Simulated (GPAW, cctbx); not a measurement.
# How the cutoff changes the density of ZnSnAs₂

ZnSnAs₂, tetragonal, space group I4̄2d (No. 122), a = 5.933 Å and c = 11.915 Å. Three structure factors of the conventional cell, by PBE in GPAW, with cutoffs from 250 eV to 750 eV on a 5 × 5 × 5 mesh. The geometry is the one relaxed with PBE.

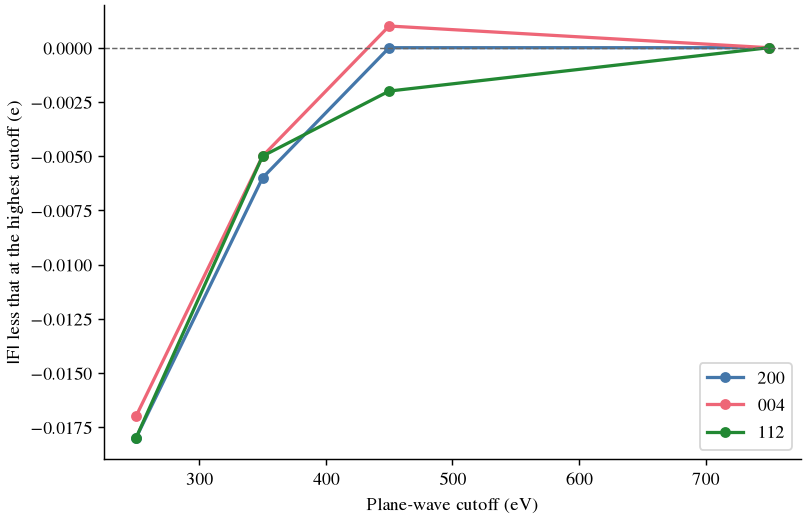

At 250 eV the worst of the three is off by 0.018 e from the last run. From 450 eV on, all three stay within 0.005 e of it. Bonding changes these structure factors by 0.98, 0.94 and 0.83 e, so even the coarsest run gives the change well.

Values given without a source come from calculations.

Run times and hardware (ZnSnAs2), on shared hosts:

| program | run | level | atoms | k-mesh | cutoff | hardware | runs | wall time |
| --- | --- | --- | --- | --- | --- | --- | --- | --- |
| GPAW | SCF and density | PBE | 8 | 5×5×5 | 450 eV | 4 MPI ranks of Intel Xeon Platinum 8488C (Sapphire Rapids) | 1 | 44 s |
| cctbx | structure factors | – | – | – | – | 1 thread of Intel Xeon Platinum 8488C (Sapphire Rapids) | 4 | 0.31 to 0.4 s each |
| GPAW | SCF and density | PBE | 8 | 5×5×5 | 250 eV | 4 MPI ranks of Intel Xeon Platinum 8488C (Sapphire Rapids) | 1 | 30 s |
| GPAW | SCF and density | PBE | 8 | 5×5×5 | 350 eV | 4 MPI ranks of Intel Xeon Platinum 8488C (Sapphire Rapids) | 1 | 37 s |
| GPAW | SCF and density | PBE | 8 | 5×5×5 | 750 eV | 4 MPI ranks of Intel Xeon Platinum 8488C (Sapphire Rapids) | 1 | 2.1 min |

Each time is that of one step. Some steps read the files of earlier runs, which need not all be listed here.
